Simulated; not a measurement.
# The vacancy V_Ga in GaN (F-43m) at charge 0

Wanted: the geometry of V_Ga at charge 0 in GaN (F-43m), and the states that it brings. We take a cell of 36 host atoms with 1 Ga taken out.

Calculated with an electronic-structure code; plane-wave PAW DFT, r2SCAN; relaxation and single points of a defect supercell.

## Step 1: Starting point

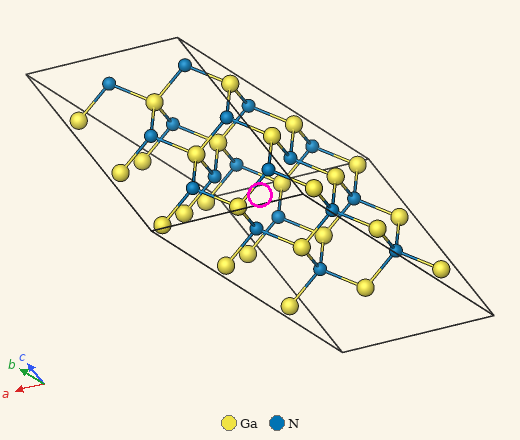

The starting structure, seen from a free direction (gallium yellow, nitrogen blue). A ring marks the centre wherever it is empty. Some periodic images of atoms are drawn too.

The cell holds 35 atoms: 17 Ga and 18 N. Cell: a = 6.361 Å, b = 9.542 Å, c = 9.542 Å, α = 60.0°, β = 60.0°, γ = 60.0°. It derives from GaN (space group F-43m). Nearest the centre at fractional (0.500, 0.333, 0.667): N28 at 1.95 Å, N24 at 1.95 Å, N29 at 1.95 Å, N12 at 1.95 Å, Ga9 at 3.18 Å, Ga23 at 3.18 Å, Ga5 at 3.18 Å, Ga11 at 3.18 Å.

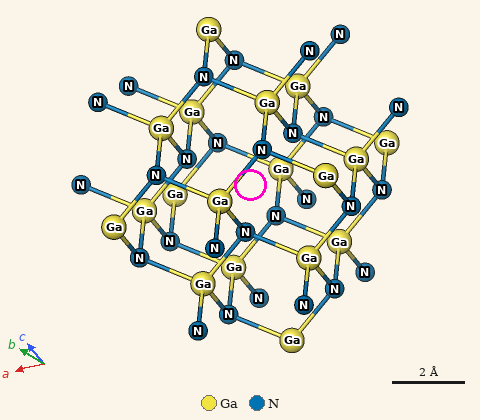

The atoms within 5 Å of the centre. A ring marks the centre wherever it is empty.

Structure file:

```xyz
35
Lattice="0.0000 4.4982 4.4982 6.7473 0.0000 6.7473 6.7473 6.7473 0.0000" Properties=species:S:1:pos:R:3 pbc="T T T"
Ga    0.0000    0.0000    0.0000
N     1.1245    1.1245    1.1245
Ga    2.2491    2.2491    0.0000
N     3.3736    3.3736    1.1245
Ga    4.4982    4.4982    0.0000
N     5.6227    5.6227    1.1245
Ga    2.2491    0.0000    2.2491
N     3.3736    1.1245    3.3736
Ga    4.4982    2.2491    2.2491
N     5.6227    3.3736    3.3736
Ga    6.7473    4.4982    2.2491
N     7.8718    5.6227    3.3736
Ga    4.4982    0.0000    4.4982
N     5.6227    1.1245    5.6227
Ga    6.7473    2.2491    4.4982
N     7.8718    3.3736    5.6227
Ga    8.9964    4.4982    4.4982
N    10.1209    5.6227    5.6227
Ga    0.0000    2.2491    2.2491
N     1.1245    3.3736    3.3736
Ga    2.2491    4.4982    2.2491
N     3.3736    5.6227    3.3736
Ga    4.4982    6.7473    2.2491
N     5.6227    7.8718    3.3736
Ga    2.2491    2.2491    4.4982
N     3.3736    3.3736    5.6227
Ga    4.4982    4.4982    4.4982
N     5.6227    5.6227    5.6227
N     7.8718    7.8718    5.6227
Ga    4.4982    2.2491    6.7473
N     5.6227    3.3736    7.8718
Ga    6.7473    4.4982    6.7473
N     7.8718    5.6227    7.8718
Ga    8.9964    6.7473    6.7473
N    10.1209    7.8718    7.8718
```

Screening for the image-charge correction: ε∞ = 6.00, ε0 = 10.56, computed on the host (DFPT, PBEsol, on the r2SCAN cell), and a cell off the functional's own equilibrium shifts the ionic part.

The cell's shortest repeat is 6.4 Å.

Spin is on, and the cell's moment is fixed at 1 μB.

## Step 2: Relaxation, r2SCAN

Random displacements of about 0.05 Å break the site symmetry at the start, so that the relaxation can reach a distorted minimum if there is one. Forces are taken at one point at (¼, ¼, ¼). The electron count is odd, so at least one spin is unpaired; this run locks the moment at 1 μB.

The input, q0_M1.relax/input.yaml:

```yaml
crystal:
  lattice:
    - [0.0, 2.24909694, 2.24909694]
    - [2.24909694, 0.0, 2.24909694]
    - [2.24909694, 2.24909694, 0.0]
  atoms:
    - { symbol: Ga, position: [0.0, 0.0, 0.0] }
    - { symbol: "N", position: [0.25, 0.25, 0.25] }
  supercell: [2, 3, 3]
  defects: [{ vacancy: 28 }]
basis:
  ecutwfc: 500
  xc_grid: 2
hamiltonian:
  xc: r2scan
  pseudopotentials: { kind: paw, paw: { folder: soft_1 } }
kpoints:
  mp_grid: { grid: [1, 1, 1], shift: [0.25, 0.25, 0.25] }
magnetization:
  spin_polarized: true
  initial_magnetization: 1
  spin_locking: { lock_magnetization: hard }
scf:
  occupations: { method: fixed }
  max_iter: 60
output:
  forces: true
  charged_corrections: { epsilon: 6.0, static_epsilon: 10.56 }
relax:
  f_tol: 0.02
  max_steps: 80
  random_displacement: { amplitude: 0.05, seed: 3142 }
checkpoint:
  write: "../q0_M1.relax.run"
  compress: false
  write_wavefunctions: true
  write_every: 100000
```

Started as:

```
$ dft run input.yaml --threads 8 --pin off --max-ram 15073MiB --backend cpu --events-out ev --progress --plain --runs-dir out
```

Numbers of over 12 decimals in the logs are rounded to 6 here.

Log:

```text
[... repeated set-up lines and file paths are left out, and long positions are rounded to six places ...]
Warning: This run holds its total moment fixed (magnetization.spin_locking.lock_magnetization: hard) and mixes its density by anderson or broyden (scf.mixing.algorithm, typed or taken by auto). [...]
Engine: dft, aarch64-unknown-linux-gnu
Pseudopotentials: kind: paw
Pseudopotential: Ga, paw, valence charge 13, recommended cutoff 500 eV (meta_gga), soft_1/Ga.paw
Pseudopotential: N, paw, valence charge 5, recommended cutoff 500 eV (meta_gga), soft_1/N.paw
Functional definition: r2SCAN
  parameter k0 = 0.174
  parameter k1 = 0.065
  parameter a1 = 4.9479
  exchange = r2scan_x(k0 = k0, k1 = k1, a1 = a1)
  correlation = r2scan_c
Crystal: 35 atoms, lattice volume = 409.569 Å³
Basis set: ecut = 500 eV, 10411 PW (Γ), exchange–correlation on 96×144×144 points (8 copies of the dense FFT grid, shifted against one another)
Bands: 191, of which v1, the nominal top of the filled ones, is band 156 counted from 1 (155 counted from 0)
Symmetry: 1 space group operations
k-points: 1
Non-local potential: Ga, projectors of the file, l = 0: 2, l = 1: 2, l = 2: 3, l = 3: 1
Non-local potential: N, projectors of the file, l = 0: 2, l = 1: 2, l = 2: 1
PAW form: soft (Blöchl's): semilocal exchange-correlation on the pseudo side does not see the compensation charge
PAW frozen core: Ga, regenerated for the run's functional (the file was generated under x = pbe(κ = 0.804, μ = 0.219515), c = pbe(β = 0.066725))
PAW frozen core: N, regenerated for the run's functional (the file was generated under x = pbe(κ = 0.804, μ = 0.219515), c = pbe(β = 0.066725))
PAW one-centre angular grid: Ga, 590 points (default); XC on 160 Gauss nodes
PAW one-centre angular grid: N, 302 points (default); XC on 160 Gauss nodes
Initial density: superposition of atomic densities (chi_scale 0.1, normalization cell, long waves kept (reshape's long-wave potential 0.22 eV rms))
Starting moments: Σ|m| = 1 μB on 35 of 35 sites
Initial wavefunctions: pseudopotential atomic-orbital guess
Functional: x = r2scan, c = r2scan; τ floored in thin density (d = 2e-4 eV/Å³)
SCF iter   1: F=—  HF=-71382.394143 eV  |F-HF|=—  |Δ(HF+E_count)|=         —  Δρ=6.00e-2 (↑5.68e-2 ↓6.00e-2)  dr2=4.56e1  dr2_τ=1.20e0  dr2_m=2.92e-1  M=1.000 μB ∫|m|=1.068 μB  β_m=1.20  ethr=3.10e-3  ⟨swp⟩=4.0  Hψ=1008  notcnv=0  defer=66
preconditioner: auto → Resta (q_TF=auto, 2.606 Å⁻¹)  ε∞=4.4  [insulator: Δε(μ)=0.129 eV  Ē_g=17.609 eV  n_scr=120 (ndim 8)  ℏωp=32.4 eV  f_vac=0.001  ε∞_Penn≈4.4]
spin=Collinear: Resta preconditioning applied to the charge; magnetization (m = ρ↑ − ρ↓) channel mixes plain (no charge-response kernel on spin).
SCF iter   2: F=—  HF=-71376.125804 eV  |F-HF|=—  |Δ(HF+E_count)|=    6.27e0  Δρ=3.88e-2 (↑3.86e-2 ↓3.88e-2)  dr2=1.87e1  dr2_τ=1.92e-1  dr2_m=1.50e-1  M=1.000 μB ∫|m|=1.904 μB  β_m=1.20  ethr=3.10e-3  ⟨swp⟩=2.0  Hψ=729  notcnv=0  defer=67  κ⁻¹=1.0e0(r=1)
SCF iter   3: F=—  HF=-71375.187873 eV  |F-HF|=—  |Δ(HF+E_count)|=   9.38e-1  Δρ=2.57e-2 (↑2.57e-2 ↓2.52e-2)  dr2=7.08e0  dr2_τ=9.56e-2  dr2_m=7.71e-2  M=1.000 μB ∫|m|=2.549 μB  β_m=1.20  ethr=3.10e-3  ⟨swp⟩=2.0  Hψ=651  notcnv=0  defer=67  κ⁻¹=2.8e-1(r=2)
SCF iter   4: F=—  HF=-71374.916748 eV  |F-HF|=—  |Δ(HF+E_count)|=   2.71e-1  Δρ=1.31e-2 (↑1.29e-2 ↓1.31e-2)  dr2=1.54e0  dr2_τ=1.52e-2  dr2_m=2.41e-2  M=1.000 μB ∫|m|=3.066 μB  β_m=1.20  ethr=2.28e-3  ⟨swp⟩=2.5  Hψ=611  notcnv=0  defer=67  κ⁻¹=3.0e-2(r=3)
SCF iter   5: F=—  HF=-71375.041322 eV  |F-HF|=—  |Δ(HF+E_count)|=   1.25e-1  Δρ=7.08e-3 (↑7.01e-3 ↓7.08e-3)  dr2=5.30e-1  dr2_τ=5.56e-3  dr2_m=2.84e-3  M=1.000 μB ∫|m|=3.055 μB  β_m=1.20  ethr=4.97e-4  ⟨swp⟩=2.0  Hψ=698  notcnv=0  defer=67  κ⁻¹=7.9e-3(r=4)
SCF iter   6: F=—  HF=-71375.052691 eV  |F-HF|=—  |Δ(HF+E_count)|=   1.14e-2  Δρ=2.57e-3 (↑2.57e-3 ↓2.39e-3)  dr2=7.11e-2  dr2_τ=1.03e-3  dr2_m=1.66e-3  M=1.000 μB ∫|m|=3.020 μB  β_m=1.20  ethr=1.70e-4  ⟨swp⟩=2.0  Hψ=615  notcnv=0  defer=67  κ⁻¹=1.4e-3(r=5)
SCF iter   7: F=—  HF=-71375.077269 eV  |F-HF|=—  |Δ(HF+E_count)|=   2.46e-2  Δρ=1.83e-3 (↑1.61e-3 ↓1.83e-3)  dr2=2.67e-2  dr2_τ=2.28e-4  dr2_m=5.23e-4  M=1.000 μB ∫|m|=3.022 μB  β_m=1.20  ethr=2.29e-5  ⟨swp⟩=2.5  Hψ=627  notcnv=0  defer=67  κ⁻¹=2.2e-4(r=6)
SCF iter   8: F=—  HF=-71375.088318 eV  |F-HF|=—  |Δ(HF+E_count)|=   1.10e-2  Δρ=1.15e-3 (↑1.14e-3 ↓1.15e-3)  dr2=1.20e-2  dr2_τ=7.87e-5  dr2_m=1.79e-4  M=1.000 μB ∫|m|=3.017 μB  β_m=1.20  ethr=8.58e-6  ⟨swp⟩=2.5  Hψ=620  notcnv=0  defer=67  κ⁻¹=9.0e-5(r=7)
SCF iter   9: F=—  HF=-71375.094030 eV  |F-HF|=—  |Δ(HF+E_count)|=   5.71e-3  Δρ=6.29e-4 (↑5.44e-4 ↓6.29e-4)  dr2=3.83e-3  dr2_τ=3.77e-5  dr2_m=2.37e-4  M=1.000 μB ∫|m|=3.015 μB  β_m=1.20  ethr=3.86e-6  ⟨swp⟩=2.0  Hψ=619  notcnv=0  defer=67  κ⁻¹=2.2e-5(r=8)
SCF iter  10: F=—  HF=-71375.095414 eV  |F-HF|=—  |Δ(HF+E_count)|=   1.38e-3  Δρ=3.35e-4 (↑3.35e-4 ↓3.35e-4)  dr2=1.50e-3  dr2_τ=1.19e-5  dr2_m=1.32e-4  M=1.000 μB ∫|m|=3.018 μB  β_m=1.20  ethr=1.23e-6  ⟨swp⟩=2.0  Hψ=687  notcnv=0  defer=67  κ⁻¹=3.5e-5(r=8)
SCF iter  11: F=—  HF=-71375.096077 eV  |F-HF|=—  |Δ(HF+E_count)|=   6.63e-4  Δρ=2.80e-4 (↑2.43e-4 ↓2.80e-4)  dr2=9.23e-4  dr2_τ=6.12e-6  dr2_m=6.07e-5  M=1.000 μB ∫|m|=3.015 μB  β_m=1.20  ethr=4.83e-7  ⟨swp⟩=3.0  Hψ=636  notcnv=0  defer=67  κ⁻¹=1.9e-5(r=8)
SCF iter  12: F=—  HF=-71375.096665 eV  |F-HF|=—  |Δ(HF+E_count)|=   5.88e-4  Δρ=2.57e-4 (↑1.89e-4 ↓2.57e-4)  dr2=6.93e-4  dr2_τ=4.16e-6  dr2_m=3.96e-5  M=1.000 μB ∫|m|=3.015 μB  β_m=1.20  ethr=2.97e-7  ⟨swp⟩=3.0  Hψ=643  notcnv=0  defer=67  κ⁻¹=5.6e-5(r=8)
SCF iter  13: F=—  HF=-71375.097227 eV  |F-HF|=—  |Δ(HF+E_count)|=   5.62e-4  Δρ=1.85e-4 (↑1.51e-4 ↓1.85e-4)  dr2=4.11e-4  dr2_τ=1.66e-6  dr2_m=1.51e-5  M=1.000 μB ∫|m|=3.017 μB  β_m=1.20  ethr=2.23e-7  ⟨swp⟩=3.0  Hψ=686  notcnv=0  defer=67  κ⁻¹=6.2e-5(r=8)
SCF iter  14: F=—  HF=-71375.097509 eV  |F-HF|=—  |Δ(HF+E_count)|=   2.83e-4  Δρ=9.28e-5 (↑9.28e-5 ↓8.45e-5)  dr2=7.99e-5  dr2_τ=6.29e-7  dr2_m=1.83e-6  M=1.000 μB ∫|m|=3.020 μB  β_m=1.20  ethr=1.32e-7  ⟨swp⟩=3.0  Hψ=706  notcnv=0  defer=67  κ⁻¹=1.9e-4(r=8)
SCF iter  15: F=—  HF=-71375.097574 eV  |F-HF|=—  |Δ(HF+E_count)|=   6.47e-5  Δρ=4.75e-5 (↑4.35e-5 ↓4.75e-5)  dr2=2.08e-5  dr2_τ=2.08e-7  dr2_m=4.73e-7  M=1.000 μB ∫|m|=3.019 μB  β_m=1.20  ethr=2.57e-8  ⟨swp⟩=2.0  Hψ=626  notcnv=0  defer=67  κ⁻¹=4.2e-4(r=8)
SCF iter  16: F=-71375.097597 eV  HF=-71375.097593 eV  |F-HF|=4.12e-6  |Δ(HF+E_count)|=   1.88e-5  Δρ=2.89e-5 (↑2.06e-5 ↓2.89e-5)  dr2=8.65e-6  dr2_τ=1.25e-7  dr2_m=3.99e-7  M=1.000 μB ∫|m|=3.020 μB  ethr=3.22e-9  ⟨swp⟩=4.0  Hψ=1030  notcnv=0
[...]
SCF 8 converged in 11 iterations: F = -71376.655212 eV  dr2 = 3.59e-8
relax step   8: F+E_penalty+E_count = -71376.65521182 eV  Δ(F+E_penalty+E_count) = -3.259e-4 eV  max|allowed force component| = 1.892e-2 eV/Å  Δτ_max = 0.0056 Å  (11 SCF iters, accepted)
NSCF: frozen V_eff on 1 k-points
the band table was solved once a step of the walk had ended and its energy, with any forces and stress, was formed, with the checks that follow a solve (1581 applications of the Hamiltonian). They found nothing against the state; [...]
iter 1 solved again at ethr=1.15e-11 eV; its pass at ethr=3.10e-3 eV (dr2=3.59e-8 eV) is discarded
SCF iter   1: F=—  HF=-71376.655212 eV  |F-HF|=—  |Δ(HF+E_count)|=         —  Δρ=1.82e-6 (↑1.72e-6 ↓1.82e-6)  dr2=3.59e-8  dr2_τ=4.40e-10  dr2_m=1.67e-9  M=1.000 μB ∫|m|=3.122 μB  β_m=1.20  ethr=1.15e-11  ⟨swp⟩=1.0  Hψ=1062  notcnv=0
SCF iter   2: F=-71376.655212 eV  HF=-71376.655212 eV  |F-HF|=1.16e-8  |Δ(HF+E_count)|=   7.52e-9  Δρ=1.39e-6 (↑1.39e-6 ↓1.23e-6)  dr2=2.00e-8  dr2_τ=1.66e-10  dr2_m=6.06e-10  M=1.000 μB ∫|m|=3.122 μB  ethr=1.15e-11  ⟨swp⟩=3.0  Hψ=713  notcnv=0
SCF 9 converged in 2 iterations: F = -71376.655212 eV  dr2 = 2.00e-8
NSCF: frozen V_eff on 1 k-points
the band table was solved once a step of the walk had ended and its energy, with any forces and stress, was formed, with the checks that follow a solve (1218 applications of the Hamiltonian). They found nothing against the state; [...]
SCF converged after 2 iterations
Stability not checked: this state was not tested for a lower state beside it, because the mixer in use, unlike msr1, does not test its closes by its own steps (another_mixer; see scf.mixing.algorithm and scf.lower_state_search)
Magnetization: 1.0000 μB (156.0000 up, 155.0000 down)
Absolute magnetization: 3.1344 μB (∫|ρ↑−ρ↓|, with the PAW one-centre terms)
Spin contamination: 1.0254 ħ² per cell (⟨S²⟩ above its minimum at these occupations)
Per-site moments (μB) at R_I (Å): [(6.422194053175318e-5, 0.802493), (-0.000194978, 0.798939), (-8.158815221885763e-5, 0.801887), [... 32 left out ...]
Free energy (F): -71376.655212 eV
Harris-Foulkes:  -71376.655212 eV  (|F-HF|=1.16e-8)
Internal energy: -71376.655212 eV  (E = F + TS)
E sigma→0 (E₀):  -71376.655212 eV
Fermi energy:    8.751989 (↑ 8.751989, ↓ 8.629985) eV
--- Per-component energies (eV) ---
  E_band       = -449.233534
  E_kinetic    = 4210.213072
  E_local      = -26007.257608  (includes V_loc(G=0)·N_el)
  E_nonlocal   = -863.040595
  E_hartree    = 16120.888552
  E_xc         = -2024.086643
  E_vxc        = -2457.473191  (∫ρ·V_xc dr)
  E_paw        = -36534.281846  (= ΣΔE_a)
  E_vpaw       = -7708.143845  (= ΣTr[D̂ρ^β])
  E_aug_tail   = 0.000316  (compensation charges beyond the density's cutoff)
  E_vtau       = 134.690640  (kinetic-family band-sum trace: ∫τ·v_τ [+ j·A + Jᵃ·Aᵃ] dr)
  E_ewald      = -26267.456183
  E_core_change = -11.634277  (= ΣΔE_core)
  E_smearing   = -0.000000  (= −TS)
  E_closure    = -0.000000  (closes the sum)
  Σ components = -71376.655212   (vs F -71376.655212, Δ=0.00e0)
--- Forces (eV/Å), atoms counted from 1 ---
  atom   1  Ga    -0.00553511    -0.00583526    -0.00193372
  atom   2  N      0.00035295     0.00170531     0.00142658
  atom   3  Ga     0.01003653    -0.00228680    -0.00310244
  atom   4  N     -0.00443190    -0.00173645    -0.00115386
  atom   5  Ga     0.00950479    -0.00216786    -0.00026523
  atom   6  N     -0.00050095    -0.00096145    -0.00271506
  atom   7  Ga     0.00492833    -0.00670192    -0.01895350
  atom   8  N     -0.01150964    -0.00630733     0.00216244
  atom   9  Ga     0.00941869    -0.00043814    -0.00250569
  atom  10  N      0.00093213    -0.00363669    -0.00065275
  atom  11  Ga    -0.00169503    -0.00335804    -0.00202126
  atom  12  N      0.00088766    -0.00093152    -0.00106795
  atom  13  Ga     0.00891859    -0.00012030    -0.00031037
  atom  14  N      0.00626453    -0.00114971    -0.00103459
  atom  15  Ga    -0.00627043    -0.00006450    -0.00730068
  atom  16  N      0.00044293     0.00005434     0.00286268
  atom  17  Ga     0.00305873    -0.01719012    -0.00671407
  atom  18  N     -0.01237563     0.00264211    -0.00632744
  atom  19  Ga    -0.00137552     0.00553752    -0.00411861
  atom  20  N     -0.00105579     0.00200996     0.00386948
  atom  21  Ga     0.00647784    -0.00451457    -0.00420132
  atom  22  N     -0.01298676     0.00505057     0.00478522
  atom  23  Ga     0.00073851     0.00700229    -0.00453888
  atom  24  N     -0.00388398     0.00028212     0.00803132
  atom  25  Ga     0.01374978     0.00619344     0.00767248
  atom  26  N     -0.01047713     0.01199137     0.00265992
  atom  27  Ga     0.00046819    -0.00291820     0.00705582
  atom  28  N     -0.00114851     0.00627673     0.00015705
  atom  29  N     -0.01143242     0.00508029     0.00520724
  atom  30  Ga     0.00839246    -0.00636380    -0.00576947
  atom  31  N     -0.00239361     0.00010137     0.00460513
  atom  32  Ga    -0.00181136     0.00007486     0.00238701
  atom  33  N     -0.00004582     0.00314490     0.00373255
  atom  34  Ga     0.01318781     0.00623516     0.00539310
  atom  35  N     -0.01128723     0.00277490     0.01218103
  max |Σ_I F_I| component: 2.46e-3 eV/Å
--- Band table (eV) ---
  k-point 0 ↑: bands = ["-7.9228", "-7.3820", "-7.3186", "-7.2350", [... 183 left out ...] "17.9746", "18.0523", "18.0854", "18.3314"]
  k-point 0 ↓: bands = ["-7.8484", "-7.2702", "-7.2056", "-7.1962", [... 183 left out ...] "17.9679", "18.0679", "18.1215", "18.4125"]
--- Relaxed structure (8 steps of the walk, 7 accepted, 0 SCFs on fresh bases) ---
  F+E_penalty+E_count = -71376.65521182 eV   max|allowed force component| = 1.892e-2 eV/Å
  atoms:
    - { symbol: Ga, position: [-0.000115, -3.7368923956838514e-6, -0.000215] }
    - { symbol: N, position: [0.123502, 0.083853, 0.084337] }
    - { symbol: Ga, position: [-0.002175, 0.000530, 0.333847] }
    - { symbol: N, position: [0.125206, 0.083177, 0.416515] }
    - { symbol: Ga, position: [0.004697, -0.000643, 0.664891] }
    - { symbol: N, position: [0.123466, 0.082879, 0.750089] }
    - { symbol: Ga, position: [-0.000662, 0.332920, 0.002096] }
    - { symbol: N, position: [0.126346, 0.417032, 0.082460] }
    - { symbol: Ga, position: [0.004737, 0.331558, 0.332661] }
    - { symbol: N, position: [0.123492, 0.416756, 0.416189] }
    - { symbol: Ga, position: [-0.005230, 0.331395, 0.664713] }
    - { symbol: N, position: [0.084292, 0.424511, 0.757805] }
    - { symbol: Ga, position: [0.000226, 0.666676, 1.0890452906642256e-5] }
    - { symbol: N, position: [0.125316, 0.750265, 0.083595] }
    - { symbol: Ga, position: [-0.000138, 0.666472, 0.333319] }
    - { symbol: N, position: [0.123476, 0.751010, 0.417194] }
    - { symbol: Ga, position: [-0.000732, 0.668816, 0.666254] }
    - { symbol: N, position: [0.126306, 0.749158, 0.750371] }
    - { symbol: Ga, position: [0.496369, 0.001556, 0.003432] }
    - { symbol: N, position: [0.624899, 0.083754, 0.084210] }
    - { symbol: Ga, position: [0.500811, -0.000397, 0.332959] }
    - { symbol: N, position: [0.623225, 0.083746, 0.417067] }
    - { symbol: Ga, position: [0.494994, 0.001538, 0.664911] }
    - { symbol: N, position: [0.638422, 0.054350, 0.759872] }
    - { symbol: Ga, position: [0.501894, 0.333698, -0.003801] }
    - { symbol: N, position: [0.623630, 0.416593, 0.085646] }
    - { symbol: Ga, position: [0.495008, 0.331596, 0.334827] }
    - { symbol: N, position: [0.638475, 0.426538, 0.387632] }
    - { symbol: N, position: [0.629600, 0.420622, 0.753948] }
    - { symbol: Ga, position: [0.501046, 0.666251, -0.000404] }
    - { symbol: N, position: [0.624268, 0.750777, 0.084141] }
    - { symbol: Ga, position: [0.496339, 0.670121, 0.334876] }
    - { symbol: N, position: [0.624881, 0.750853, 0.417110] }
    - { symbol: Ga, position: [0.501873, 0.662876, 0.667053] }
    - { symbol: N, position: [0.623577, 0.752353, 0.749938] }
```

Elapsed: 2.5 min, on 8 threads of Arm Neoverse N1, shared host; peak memory 1.6 GiB.

[end of part 1 of 2]

[Logs are printed without paths, hosts, clocks, repeated set-up lines and the standing remarks that a program may print on its own settings, such as how far it seeks lower states.]

[Hosts, paths, dates, database ids (printed as entryN), source tags and the programs' standing remarks are cut or masked in the printed files.]

[A defect's name tells the site on which it was built; relaxed atoms can leave that site.]

[For some hosts the program warned that the k-mesh of the response run may be too coarse for force constants and the static dielectric constant; such warnings are not shown here.]
